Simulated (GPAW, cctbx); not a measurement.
# Convergence of structure factors with the cutoff: BaTiO₃

BaTiO₃ (space group P4mm, No. 99), a = 3.999 Å and c = 4.208 Å. Three structure factors of the conventional cell, by PBE in GPAW, with cutoffs from 300 eV to 750 eV on a 5 × 5 × 5 mesh. The geometry is the one relaxed with PBE.

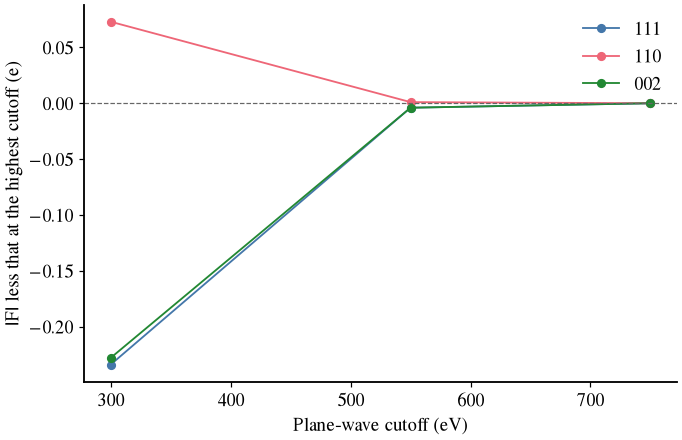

At 300 eV the worst of the three is off by 0.234 e from the last run. From 550 eV on, all three stay within 0.005 e of it. Bonding changes these structure factors by 0.94, 0.44 and 0.42 e.

Unless a measurement is named, the values are calculated.

Run times and hardware (BaTiO3), on shared hosts:

| program | run | level | atoms | k-mesh | cutoff | hardware | runs | wall time |
| --- | --- | --- | --- | --- | --- | --- | --- | --- |
| GPAW | SCF and density | PBE | 5 | 5×5×5 | 550 eV | 4 MPI ranks of Arm Neoverse V1 | 1 | 11 s |
| cctbx | structure factors | – | – | – | – | 1 thread of Arm Neoverse V1 | 3 | 0.24 to 0.27 s each |
| GPAW | SCF and density | PBE | 5 | 5×5×5 | 300 eV | 4 MPI ranks of Arm Neoverse V1 | 1 | 6 s |
| GPAW | SCF and density | PBE | 5 | 5×5×5 | 750 eV | 4 MPI ranks of Arm Neoverse V1 | 1 | 15 s |

Each time is that of one step. Some steps read the files of earlier runs, which need not all be listed here.
